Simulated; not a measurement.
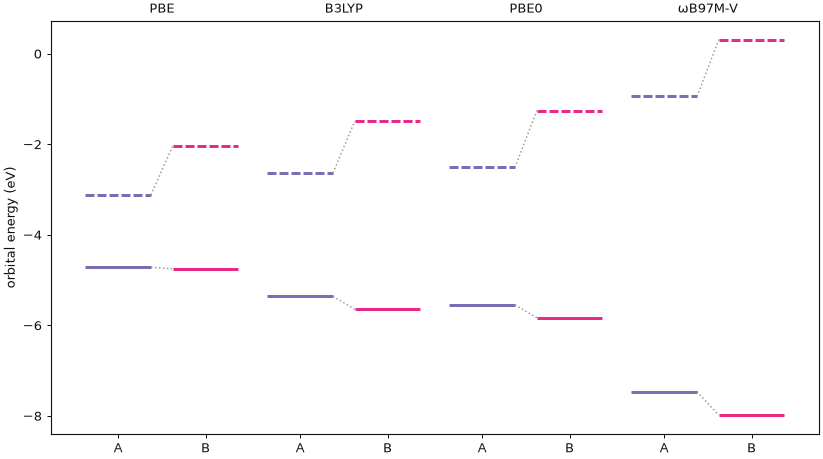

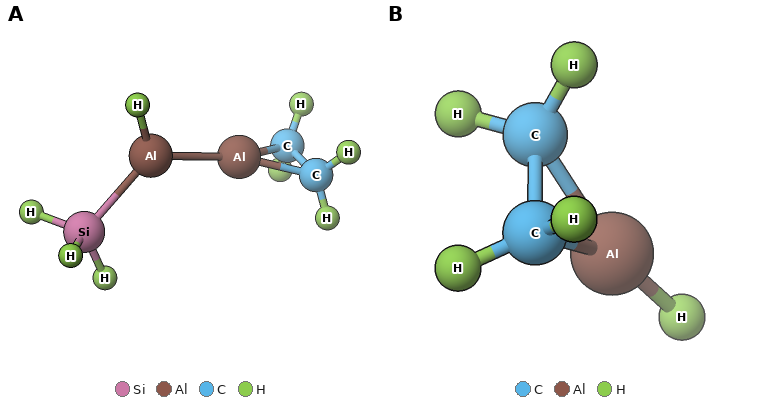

One change: A, C₂H₈Al₂Si (SMILES [SiH3][AlH][Al]1[CH2][CH2]1), becomes B, C₂H₅Al (SMILES [CH2]1[CH2][AlH]1). AlSiH₄ (bound through Al) on Al is replaced by H. HOMO (solid) and LUMO (dashed) computed in def2-TZVPP at PBE0-D4/def2-TZVP geometries, both minima by their frequencies, gas phase. Empty levels above zero depend strongly on the basis.

### What does the change do to HOMO and LUMO?

PBE: the HOMO falls by 0.03 eV, the LUMO rises by 1.09 eV, and the separation goes from 1.60 to 2.72 eV. B3LYP: the HOMO falls by 0.28 eV, the LUMO rises by 1.15 eV, and the separation goes from 2.73 to 4.16 eV. PBE0: the HOMO falls by 0.28 eV, the LUMO rises by 1.25 eV, and the separation goes from 3.04 to 4.57 eV. ωB97M-V: the HOMO falls by 0.52 eV, the LUMO rises by 1.25 eV, and the separation goes from 6.52 to 8.30 eV.

### Do the functionals agree on the effect?

They agree on the direction for both levels; the HOMO shift lies between −0.52 and −0.03 eV and the LUMO shift between 1.09 and 1.25 eV, while the separations themselves differ by up to 5.6 eV between functionals.

Caveats: one conformer of each flexible molecule.
